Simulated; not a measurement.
**SiC (rock salt): energy and pressure against volume**

The task, for SiC (rock salt): map energy and pressure against volume.

Program: an electronic-structure code. Level of theory: DFT HSE06, scalar-relativistic, plane waves, PAW. These are calculated values, not measurements.

### 1 The structure to begin with

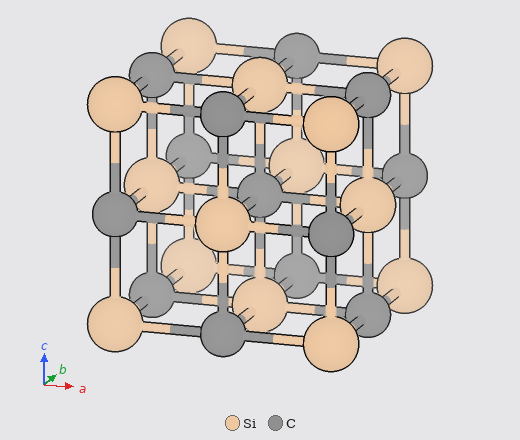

The starting structure, seen slightly off an axis (silicon light orange, carbon grey). Atoms on the faces are drawn again on the opposite ones. The cell drawn here is the conventional one.

Structure file:

```cif
data_structure
_symmetry_space_group_name_H-M 'Fm-3m'
_symmetry_Int_Tables_number 225
_cell_length_a 4.0800
_cell_length_b 4.0800
_cell_length_c 4.0800
_cell_angle_alpha 90.000
_cell_angle_beta 90.000
_cell_angle_gamma 90.000
_cell_volume 67.92
loop_
_atom_site_label
_atom_site_type_symbol
_atom_site_symmetry_multiplicity
_atom_site_Wyckoff_symbol
_atom_site_fract_x
_atom_site_fract_y
_atom_site_fract_z
_atom_site_occupancy
Si1 Si 4 a 0.00000 0.00000 0.00000 1
C1 C 4 b 0.50000 0.00000 0.00000 1
```

### 2 Volume × 1.03

Contents of input.yaml:

```yaml
crystal:
  lattice:
    - [0.0, 2.0400013008, 2.0400013008]
    - [2.0400013008, 0.0, 2.0400013008]
    - [2.0400013008, 2.0400013008, 0.0]
  atoms:
    - { symbol: Si, position: [0.0, 0.0, 0.0] }
    - { symbol: C, position: [0.5, 0.5, 0.5] }
scf:
  occupations: { method: gaussian, width: 0.05 }
output:
  forces: true
  stress: true
  eigenvalues: true
  write_density: true
  write_potential: true
  elf: true
  volumetric_format: npy
hamiltonian:
  xc: hse06
basis:
  ecutwfc: 560
kpoints:
  mp_grid: { grid: [10, 10, 10] }
```

Run with:

```sh
dft run input.yaml --threads 8 --pin off --max-ram 16384MiB --backend cpu --events-out ev --progress --plain --runs-dir out
```

The log of the run (excerpt; [...] marks lines left out):

```text
Warning: output.stress: scf.convergence.dr2_threshold = 1e-7 eV (the SCF's general default) is looser than the 2e-10 eV advised for a printed stress (1e-10 eV for each atom of the cell: 2). What an SCF threshold leaves in a stress goes as its square root, and in the free energy as the [...]
Warning: output.stress: scf.exx.energy_threshold = 1e-6 eV is looser than the 2e-8 eV advised for a stress under a hybrid functional (1e-8 eV for each atom of the cell: 2). Every SCF of the exchange loop can meet its threshold on dr2 while the loop round them stops early: no threshold on [...]
Warning: RAYON_NUM_THREADS=8 ignored (pool sized by the plan → 8); use --threads N
[...]
Pseudopotentials: kind: paw
Pseudopotential: Si, paw, valence charge 4, recommended cutoff 420 eV (normal), Si.paw
Pseudopotential: C, paw, valence charge 4, recommended cutoff 420 eV (normal), C.paw
Functional definition: HSE06
[...]
Crystal: 2 atoms, lattice volume = 16.979 Å³
Basis set: ecut = 560 eV, 531 PW (Γ), exchange–correlation on 48×48×48 points (8 copies of the dense FFT grid, shifted against one another)
Bands: 8, of which v1, the nominal top of the filled ones, is band 4 counted from 1 (3 counted from 0)
Symmetry: 48 space group operations
Space group: Fm-3m (ITA 225), of the structure as read, at distance tolerance 2.6e-5 Å
k-points: 47 of 1000
[...]
SCF iter   1: F=—  HF=-885.688002 eV  |F-HF|=—  |Δ(HF+E_count)|=         —  Δρ=4.28e-3  dr2=3.09e-3  ethr=1.77e-3  ⟨swp⟩=6.4  Hψ=1769  notcnv=0
[...]
Frozen-core exchange: fock
[...]
SCF 2 stopped early in 6 iterations: F = -886.195093 eV  dr2 = 1.01e-6
hybrid outer 1: dexx = +6.251e-3 eV, tail = 1.82e-6 eV
[...]
Frozen-core exchange: fock
[...]
SCF iter   2: F=-886.195087 eV  HF=-886.195087 eV  |F-HF|=4.51e-9  |Δ(HF+E_count)|=   1.21e-8  Δρ=7.14e-6  dr2=6.71e-9  ethr=6.10e-10  ⟨swp⟩=3.3  Hψ=749  notcnv=0  defer=1
[...]
hybrid outer 2: dexx = +3.614e-8 eV, tail = 1.41e-8 eV, Δε = 1.74e-3 eV (about 1.97e-4 eV left of the loop's levels)
hybrid SCF converged: 2 outer / 8 inner (+6 warm-up), last move |dexx| = 3.61e-8 eV, tail = 1.41e-8 eV
Stability not checked: this state was not tested for a lower state beside it, because the functional holds exact exchange (a hybrid, or Hartree-Fock), whose exchange loop this test does not read (fock_operator; see scf.lower_state_search)
Free energy (F): -886.195087 eV
Frozen-core exchange: fock
[...]
E sigma→0 (E₀):  -886.194906 eV
Entropy (-TS):   -0.000363 eV (-0.181 meV/atom)
Fermi energy:    13.400689 eV
[...]
--- Forces (eV/Å), atoms counted from 1 ---
  atom   1  Si    -0.00000000     0.00000000    -0.00000000
  atom   2  C      0.00000000     0.00000000    -0.00000000
[...]
--- Stress (GPa, compression-positive) ---
      -13.601395       0.000000       0.000000
        0.000000     -13.601395      -0.000000
       -0.000000      -0.000000     -13.601395
  P = ⅓ Tr σ = -13.6014 GPa (-136.014 kbar)
--- Band table (eV; the first three rows and the last of 47) ---
  k-point 0: bands = ["-6.7436", "13.3049", "13.3049", "13.3049", "21.7265", "23.3179", "23.3179", "23.3179"]
[...]
```

Run time: 9.8 s. Hardware: 8 threads of Arm Neoverse V1, shared host; peak memory 2.1 GiB.

The maps below are laid out on this run's own conventional cell (a, b, c = 4.080, 4.080, 4.080 Å).

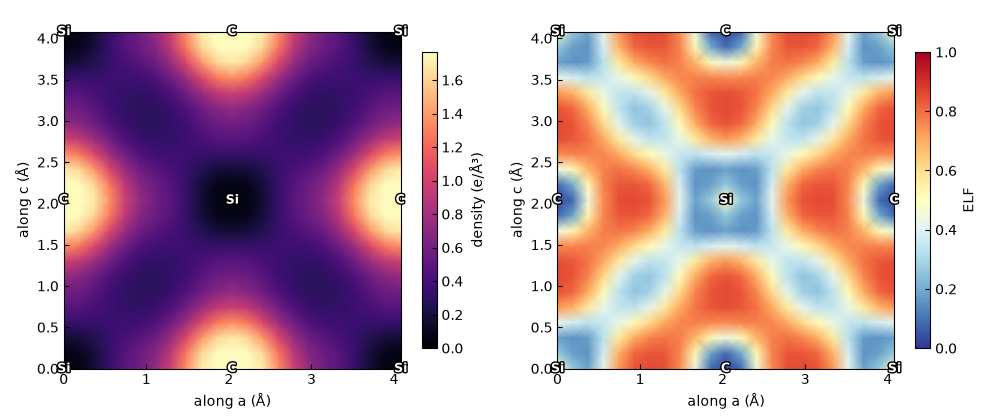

Density (left) and ELF (right) in a lattice plane of the grid's cell (edges 4.08 and 4.08 Å, at 0.000 of the third edge), which holds Si and C. Only atoms in the plane are labelled. Both are smooth fields of the valence electrons: close to the nuclei they are not physical.

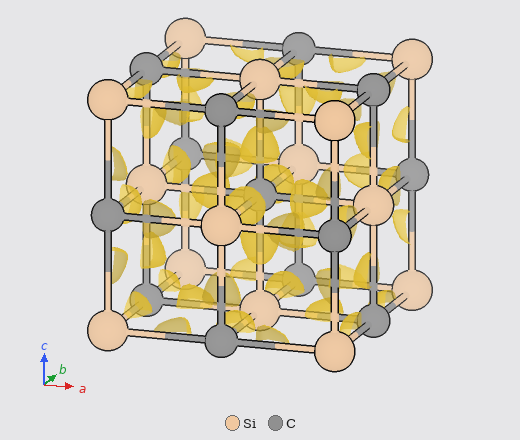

Surface of ELF = 0.80, drawn in one cell.

Outside the cores ELF peaks at 0.86 on the C–Si line, 0.9 Å from C.

### 3 Volume × 1.0

Contents of input.yaml:

```yaml
crystal:
  lattice:
    - [0.0, 2.02, 2.02]
    - [2.02, 0.0, 2.02]
    - [2.02, 2.02, 0.0]
  atoms:
    - { symbol: Si, position: [0.0, 0.0, 0.0] }
    - { symbol: C, position: [0.5, 0.5, 0.5] }
scf:
  occupations: { method: gaussian, width: 0.05 }
output:
  forces: true
  stress: true
  eigenvalues: true
hamiltonian:
  xc: hse06
basis:
  ecutwfc: 560
kpoints:
  mp_grid: { grid: [10, 10, 10] }
```

Run with:

```sh
dft run input.yaml --threads 8 --pin off --max-ram 16384MiB --backend cpu --events-out ev --progress --plain --runs-dir out
```

The log of the run (excerpt; [...] marks lines left out):

```text
Warning: output.stress: scf.convergence.dr2_threshold = 1e-7 eV (the SCF's general default) is looser than the 2e-10 eV advised for a printed stress (1e-10 eV for each atom of the cell: 2). What an SCF threshold leaves in a stress goes as its square root, and in the free energy as the [...]
Warning: output.stress: scf.exx.energy_threshold = 1e-6 eV is looser than the 2e-8 eV advised for a stress under a hybrid functional (1e-8 eV for each atom of the cell: 2). Every SCF of the exchange loop can meet its threshold on dr2 while the loop round them stops early: no threshold on [...]
Warning: RAYON_NUM_THREADS=8 ignored (pool sized by the plan → 8); use --threads N
[...]
[... 4 set-up lines as earlier in the session ...]
[...]
Crystal: 2 atoms, lattice volume = 16.485 Å³
Basis set: ecut = 560 eV, 531 PW (Γ), exchange–correlation on 48×48×48 points (8 copies of the dense FFT grid, shifted against one another)
[...]
Frozen-core exchange: fock
[...]
SCF iter   3: F=-886.227457 eV  HF=-886.227457 eV  |F-HF|=7.84e-10  |Δ(HF+E_count)|=   1.41e-8  Δρ=4.55e-6  dr2=1.71e-9  ethr=4.36e-10  ⟨swp⟩=2.9  Hψ=644  notcnv=0
[...]
hybrid outer 2: dexx = +8.286e-8 eV, tail = 4.05e-9 eV, Δε = 1.56e-3 eV (about 6.83e-5 eV left of the loop's levels)
hybrid SCF converged: 2 outer / 8 inner (+6 warm-up), last move |dexx| = 8.29e-8 eV, tail = 4.05e-9 eV
Stability not checked: this state was not tested for a lower state beside it, because the functional holds exact exchange (a hybrid, or Hartree-Fock), whose exchange loop this test does not read (fock_operator; see scf.lower_state_search)
Free energy (F): -886.227457 eV
Frozen-core exchange: fock
[...]
E sigma→0 (E₀):  -886.227322 eV
Entropy (-TS):   -0.000270 eV (-0.135 meV/atom)
Fermi energy:    13.918520 eV
[...]
--- Forces (eV/Å), atoms counted from 1 ---
  atom   1  Si    -0.00000000     0.00000000    -0.00000000
  atom   2  C      0.00000000    -0.00000000     0.00000000
[...]
--- Stress (GPa, compression-positive) ---
       -6.787147      -0.000000      -0.000000
        0.000000      -6.787147      -0.000000
        0.000000       0.000000      -6.787147
  P = ⅓ Tr σ = -6.7871 GPa (-67.871 kbar)
--- Band table (eV; the first three rows and the last of 47) ---
  k-point 0: bands = ["-6.6023", "13.7945", "13.7945", "13.7945", "22.7986", "23.8368", "23.8368", "23.8368"]
[...]
```

Wall time 9.2 s (8 threads of Arm Neoverse V1, shared host); peak memory 2 GiB.

### 4 Volume × 0.95

Edit input.yaml of step 3 so:

```diff
@@ -2,5 +2,5 @@
   lattice:
-    - [0.0, 2.02, 2.02]
-    - [2.02, 0.0, 2.02]
-    - [2.02, 2.02, 0.0]
+    - [0.0, 1.9857560964, 1.9857560964]
+    - [1.9857560964, 0.0, 1.9857560964]
+    - [1.9857560964, 1.9857560964, 0.0]
   atoms:
```

Run with:

```sh
dft run input.yaml --threads 8 --pin off --max-ram 16384MiB --backend cpu --events-out ev --progress --plain --runs-dir out
```

The log of the run (excerpt; [...] marks lines left out):

```text
Warning: output.stress: scf.convergence.dr2_threshold = 1e-7 eV (the SCF's general default) is looser than the 2e-10 eV advised for a printed stress (1e-10 eV for each atom of the cell: 2). What an SCF threshold leaves in a stress goes as its square root, and in the free energy as the [...]
Warning: output.stress: scf.exx.energy_threshold = 1e-6 eV is looser than the 2e-8 eV advised for a stress under a hybrid functional (1e-8 eV for each atom of the cell: 2). Every SCF of the exchange loop can meet its threshold on dr2 while the loop round them stops early: no threshold on [...]
Warning: RAYON_NUM_THREADS=8 ignored (pool sized by the plan → 8); use --threads N
[...]
[... 4 set-up lines as earlier in the session ...]
[...]
Crystal: 2 atoms, lattice volume = 15.661 Å³
Basis set: ecut = 560 eV, 459 PW (Γ), exchange–correlation on 48×48×48 points (8 copies of the dense FFT grid, shifted against one another)
[...]
Frozen-core exchange: fock
[...]
SCF iter   2: F=-886.224005 eV  HF=-886.224005 eV  |F-HF|=3.05e-10  |Δ(HF+E_count)|=   5.50e-9  Δρ=5.39e-6  dr2=2.19e-9  ethr=4.07e-10  ⟨swp⟩=3.0  Hψ=701  notcnv=0
[...]
hybrid outer 2: dexx = +1.219e-8 eV, tail = 4.76e-9 eV, Δε = 1.56e-3 eV (about 1.09e-4 eV left of the loop's levels)
hybrid SCF converged: 2 outer / 8 inner (+8 warm-up), last move |dexx| = 1.22e-8 eV, tail = 4.76e-9 eV
Stability not checked: this state was not tested for a lower state beside it, because the functional holds exact exchange (a hybrid, or Hartree-Fock), whose exchange loop this test does not read (fock_operator; see scf.lower_state_search)
Free energy (F): -886.224005 eV
Frozen-core exchange: fock
[...]
E sigma→0 (E₀):  -886.223965 eV
Entropy (-TS):   -0.000081 eV (-0.040 meV/atom)
Fermi energy:    14.816337 eV
[...]
--- Forces (eV/Å), atoms counted from 1 ---
  atom   1  Si    -0.00000000     0.00000000    -0.00000000
  atom   2  C      0.00000000    -0.00000000    -0.00000000
[...]
--- Stress (GPa, compression-positive) ---
        8.464302       0.000000       0.000000
       -0.000000       8.464302       0.000000
       -0.000000      -0.000000       8.464302
  P = ⅓ Tr σ = 8.4643 GPa (84.643 kbar)
--- Band table (eV; the first three rows and the last of 47) ---
  k-point 0: bands = ["-6.3520", "14.6767", "14.6767", "14.6767", "24.7044", "24.7639", "24.7639", "24.7639"]
[...]
```

Wall time 9.2 s (8 threads of Arm Neoverse V1, shared host); peak memory 2 GiB.

### 5 Volume × 0.9

Contents of input.yaml:

```yaml
crystal:
  lattice:
    - [0.0, 1.9502885569, 1.9502885569]
    - [1.9502885569, 0.0, 1.9502885569]
    - [1.9502885569, 1.9502885569, 0.0]
  atoms:
    - { symbol: Si, position: [0.0, 0.0, 0.0] }
    - { symbol: C, position: [0.5, 0.5, 0.5] }
scf:
  occupations: { method: gaussian, width: 0.05 }
output:
  forces: true
  stress: true
  eigenvalues: true
  write_density: true
  write_potential: true
  elf: true
  volumetric_format: npy
hamiltonian:
  xc: hse06
basis:
  ecutwfc: 560
kpoints:
  mp_grid: { grid: [10, 10, 10] }
```

Run with:

```sh
dft run input.yaml --threads 8 --pin off --max-ram 16384MiB --backend cpu --events-out ev --progress --plain --runs-dir out
```

The log of the run (excerpt; [...] marks lines left out):

```text
Warning: output.stress: scf.convergence.dr2_threshold = 1e-7 eV (the SCF's general default) is looser than the 2e-10 eV advised for a printed stress (1e-10 eV for each atom of the cell: 2). What an SCF threshold leaves in a stress goes as its square root, and in the free energy as the [...]
Warning: output.stress: scf.exx.energy_threshold = 1e-6 eV is looser than the 2e-8 eV advised for a stress under a hybrid functional (1e-8 eV for each atom of the cell: 2). Every SCF of the exchange loop can meet its threshold on dr2 while the loop round them stops early: no threshold on [...]
Warning: RAYON_NUM_THREADS=8 ignored (pool sized by the plan → 8); use --threads N
[...]
[... 4 set-up lines as earlier in the session ...]
[...]
Crystal: 2 atoms, lattice volume = 14.836 Å³
Basis set: ecut = 560 eV, 459 PW (Γ), exchange–correlation on 48×48×48 points (8 copies of the dense FFT grid, shifted against one another)
[...]
hybrid outer 1: dexx = +2.625e-3 eV, tail = 3.34e-6 eV
[...]
Frozen-core exchange: fock
[...]
SCF iter   2: F=-886.130716 eV  HF=-886.130716 eV  |F-HF|=2.96e-10  |Δ(HF+E_count)|=   9.20e-9  Δρ=6.54e-6  dr2=1.00e-8  ethr=2.94e-10  ⟨swp⟩=3.4  Hψ=781  notcnv=0
[...]
hybrid outer 2: dexx = +4.527e-8 eV, tail = 2.06e-8 eV, Δε = 1.27e-3 eV (about 1.43e-4 eV left of the loop's levels)
hybrid SCF converged: 2 outer / 7 inner (+6 warm-up), last move |dexx| = 4.53e-8 eV, tail = 2.06e-8 eV
Stability not checked: this state was not tested for a lower state beside it, because the functional holds exact exchange (a hybrid, or Hartree-Fock), whose exchange loop this test does not read (fock_operator; see scf.lower_state_search)
Free energy (F): -886.130716 eV
Frozen-core exchange: fock
[...]
E sigma→0 (E₀):  -886.130716 eV
Fermi energy:    15.989634 eV
[...]
--- Forces (eV/Å), atoms counted from 1 ---
  atom   1  Si    -0.00000000     0.00000000     0.00000000
  atom   2  C      0.00000000    -0.00000000     0.00000000
[...]
--- Stress (GPa, compression-positive) ---
       28.718182      -0.000000      -0.000000
        0.000000      28.718182      -0.000000
        0.000000      -0.000000      28.718182
  P = ⅓ Tr σ = 28.7182 GPa (287.182 kbar)
--- Band table (eV; the first three rows and the last of 47) ---
  k-point 0: bands = ["-6.0743", "15.6484", "15.6484", "15.6484", "25.7768", "25.7768", "25.7768", "26.7929"]
[...]
```

Wall time 9.5 s (8 threads of Arm Neoverse V1, shared host); peak memory 2 GiB.

Axes a, b and c in the maps are those of this run's conventional cell (a, b, c = 3.901, 3.901, 3.901 Å).

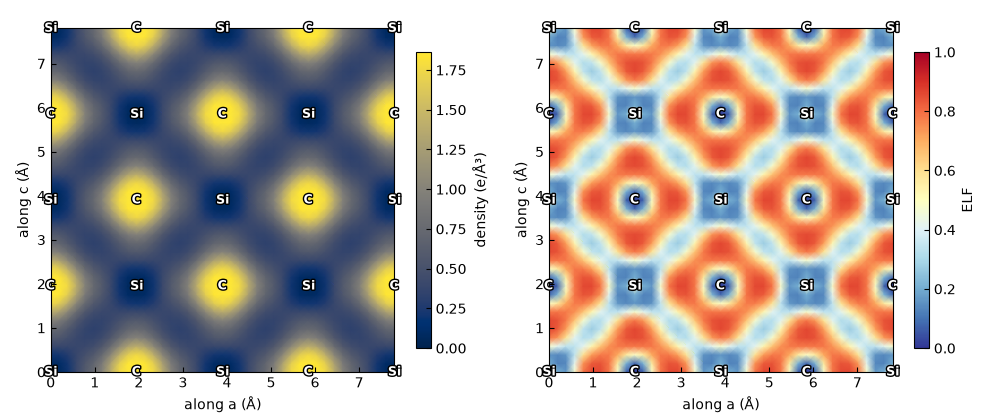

Density (left) and ELF (right) in a lattice plane of the grid's cell (edges 3.90 and 3.90 Å, at 0.000 of the third edge), which holds Si and C. Only atoms in the plane are labelled. Both are smooth fields of the valence electrons: close to the nuclei they are not physical.

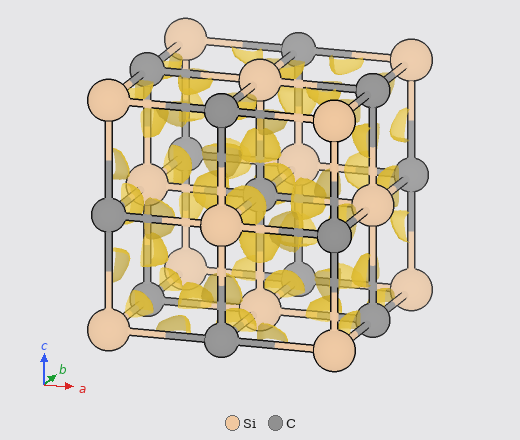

Surface of ELF = 0.80, drawn in one cell.

Maxima of ELF outside the ion cores: 0.86 on the Si–C line, 1.0 Å from Si.

### 6 Volume × 0.86

Contents of input.yaml:

```yaml
crystal:
  lattice:
    - [0.0, 1.9209564534, 1.9209564534]
    - [1.9209564534, 0.0, 1.9209564534]
    - [1.9209564534, 1.9209564534, 0.0]
  atoms:
    - { symbol: Si, position: [0.0, 0.0, 0.0] }
    - { symbol: C, position: [0.5, 0.5, 0.5] }
scf:
  occupations: { method: gaussian, width: 0.05 }
output:
  forces: true
  stress: true
  eigenvalues: true
hamiltonian:
  xc: hse06
basis:
  ecutwfc: 560
kpoints:
  mp_grid: { grid: [10, 10, 10] }
```

Run with:

```sh
dft run input.yaml --threads 8 --pin off --max-ram 16384MiB --backend cpu --events-out ev --progress --plain --runs-dir out
```

The log of the run (excerpt; [...] marks lines left out):

```text
Warning: output.stress: scf.convergence.dr2_threshold = 1e-7 eV (the SCF's general default) is looser than the 2e-10 eV advised for a printed stress (1e-10 eV for each atom of the cell: 2). What an SCF threshold leaves in a stress goes as its square root, and in the free energy as the [...]
Warning: output.stress: scf.exx.energy_threshold = 1e-6 eV is looser than the 2e-8 eV advised for a stress under a hybrid functional (1e-8 eV for each atom of the cell: 2). Every SCF of the exchange loop can meet its threshold on dr2 while the loop round them stops early: no threshold on [...]
Warning: RAYON_NUM_THREADS=8 ignored (pool sized by the plan → 8); use --threads N
[...]
[... 4 set-up lines as earlier in the session ...]
[...]
Crystal: 2 atoms, lattice volume = 14.177 Å³
Basis set: ecut = 560 eV, 411 PW (Γ), exchange–correlation on 48×48×48 points (8 copies of the dense FFT grid, shifted against one another)
[...]
hybrid outer 1: dexx = +2.147e-3 eV, tail = 3.51e-6 eV
[...]
Frozen-core exchange: fock
[...]
SCF iter   2: F=-885.971880 eV  HF=-885.971880 eV  |F-HF|=1.25e-9  |Δ(HF+E_count)|=   6.61e-8  Δρ=6.32e-6  dr2=8.80e-9  ethr=2.63e-9  ⟨swp⟩=3.0  Hψ=668  notcnv=0
[...]
hybrid outer 2: dexx = +5.570e-8 eV, tail = 1.81e-8 eV, Δε = 6.66e-4 eV (about 6.58e-5 eV left of the loop's levels)
hybrid SCF converged: 2 outer / 6 inner (+4 warm-up), last move |dexx| = 5.57e-8 eV, tail = 1.81e-8 eV
Stability not checked: this state was not tested for a lower state beside it, because the functional holds exact exchange (a hybrid, or Hartree-Fock), whose exchange loop this test does not read (fock_operator; see scf.lower_state_search)
Free energy (F): -885.971880 eV
Frozen-core exchange: fock
[...]
E sigma→0 (E₀):  -885.971880 eV
Fermi energy:    17.021816 eV
[...]
--- Forces (eV/Å), atoms counted from 1 ---
  atom   1  Si    -0.00000000    -0.00000000    -0.00000000
  atom   2  C      0.00000000     0.00000000    -0.00000000
[...]
--- Stress (GPa, compression-positive) ---
       49.176741      -0.000000      -0.000000
       -0.000000      49.176741      -0.000000
        0.000000       0.000000      49.176741
  P = ⅓ Tr σ = 49.1767 GPa (491.767 kbar)
--- Band table (eV; the first three rows and the last of 47) ---
  k-point 0: bands = ["-5.8276", "16.4979", "16.4979", "16.4979", "26.6571", "26.6571", "26.6571", "28.6181"]
[...]
```

It took 8.7 s on 8 threads of Arm Neoverse V1, shared host; peak memory 2 GiB.

### 7 Volume × 0.82

Edit input.yaml of step 6 so:

```diff
@@ -2,5 +2,5 @@
   lattice:
-    - [0.0, 1.9209564534, 1.9209564534]
-    - [1.9209564534, 0.0, 1.9209564534]
-    - [1.9209564534, 1.9209564534, 0.0]
+    - [0.0, 1.8907001279, 1.8907001279]
+    - [1.8907001279, 0.0, 1.8907001279]
+    - [1.8907001279, 1.8907001279, 0.0]
   atoms:
```

Run with:

```sh
dft run input.yaml --threads 8 --pin off --max-ram 16384MiB --backend cpu --events-out ev --progress --plain --runs-dir out
```

The log of the run (excerpt; [...] marks lines left out):

```text
Warning: output.stress: scf.convergence.dr2_threshold = 1e-7 eV (the SCF's general default) is looser than the 2e-10 eV advised for a printed stress (1e-10 eV for each atom of the cell: 2). What an SCF threshold leaves in a stress goes as its square root, and in the free energy as the [...]
Warning: output.stress: scf.exx.energy_threshold = 1e-6 eV is looser than the 2e-8 eV advised for a stress under a hybrid functional (1e-8 eV for each atom of the cell: 2). Every SCF of the exchange loop can meet its threshold on dr2 while the loop round them stops early: no threshold on [...]
Warning: RAYON_NUM_THREADS=8 ignored (pool sized by the plan → 8); use --threads N
[...]
[... 4 set-up lines as earlier in the session ...]
[...]
Crystal: 2 atoms, lattice volume = 13.518 Å³
Basis set: ecut = 560 eV, 411 PW (Γ), exchange–correlation on 48×48×48 points (8 copies of the dense FFT grid, shifted against one another)
[...]
hybrid outer 1: dexx = +2.027e-3 eV, tail = 3.60e-6 eV
[...]
Frozen-core exchange: fock
[...]
SCF iter   2: F=-885.719476 eV  HF=-885.719476 eV  |F-HF|=1.12e-9  |Δ(HF+E_count)|=   8.74e-8  Δρ=6.58e-6  dr2=9.13e-9  ethr=3.23e-9  ⟨swp⟩=3.0  Hψ=661  notcnv=0
[...]
hybrid outer 2: dexx = +5.509e-8 eV, tail = 1.87e-8 eV, Δε = 7.08e-4 eV (about 7.19e-5 eV left of the loop's levels)
hybrid SCF converged: 2 outer / 6 inner (+4 warm-up), last move |dexx| = 5.51e-8 eV, tail = 1.87e-8 eV
Stability not checked: this state was not tested for a lower state beside it, because the functional holds exact exchange (a hybrid, or Hartree-Fock), whose exchange loop this test does not read (fock_operator; see scf.lower_state_search)
Free energy (F): -885.719476 eV
Frozen-core exchange: fock
[...]
E sigma→0 (E₀):  -885.719476 eV
Fermi energy:    18.162187 eV
[...]
--- Forces (eV/Å), atoms counted from 1 ---
  atom   1  Si    -0.00000000     0.00000000     0.00000000
  atom   2  C      0.00000000    -0.00000000     0.00000000
[...]
--- Stress (GPa, compression-positive) ---
       74.361119       0.000000      -0.000000
        0.000000      74.361119      -0.000000
        0.000000       0.000000      74.361119
  P = ⅓ Tr σ = 74.3611 GPa (743.611 kbar)
--- Band table (eV; the first three rows and the last of 47) ---
  k-point 0: bands = ["-5.5548", "17.4205", "17.4205", "17.4205", "27.6080", "27.6080", "27.6080", "30.6008"]
[...]
```

Wall time 7.7 s (8 threads of Arm Neoverse V1, shared host); peak memory 1.7 GiB.

(Part 1 of 2 ends here.)
